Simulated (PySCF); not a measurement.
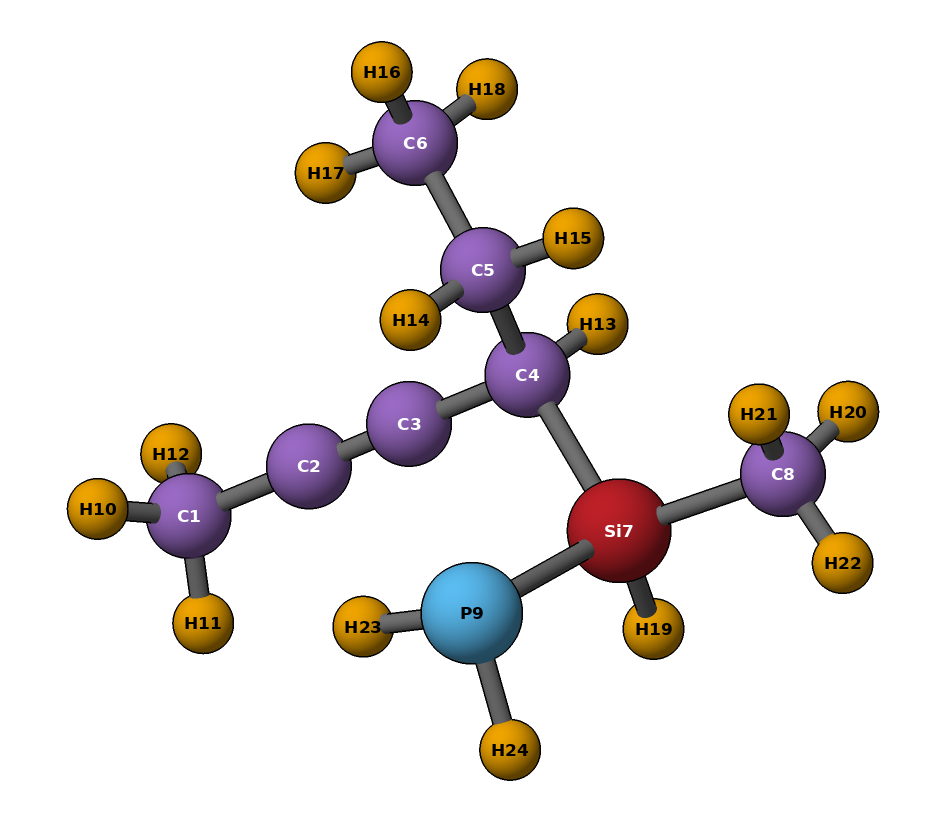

The geometry was computed by an optimisation with GFN2-xTB. No frequency run is at hand to confirm it as a minimum. Method: GIAO PBE0/pcSseg-1 NMR shielding, non-relativistic, gas phase (PySCF 2.14.0). Principal shieldings σ11 ≤ σ22 ≤ σ33, span Ω = σ33 − σ11, skew κ = 3(σiso − σ22)/Ω.

Give the shielding tensors of the P atoms.

| atom | σ11 | σ22 | σ33 | σiso | Ω | κ |
| --- | --- | --- | --- | --- | --- | --- |
| P9 | 571.1 | 620.3 | 704.0 | 631.8 | 132.9 | 0.26 |

Shieldings and span in ppm.

The geometry is semi-empirical. Around P, Si such bond lengths and angles can be off by a tenth of an ångström or more and by several degrees, and values that hang on the shape move with them.

Cost: the PBE0/pcSseg-1 NMR shielding run behind this (24 atoms in its input) took 58 s (wall time) on one thread of Arm Neoverse V2, with a peak memory of 1 GiB. The host was shared with other jobs, which can slow a run.
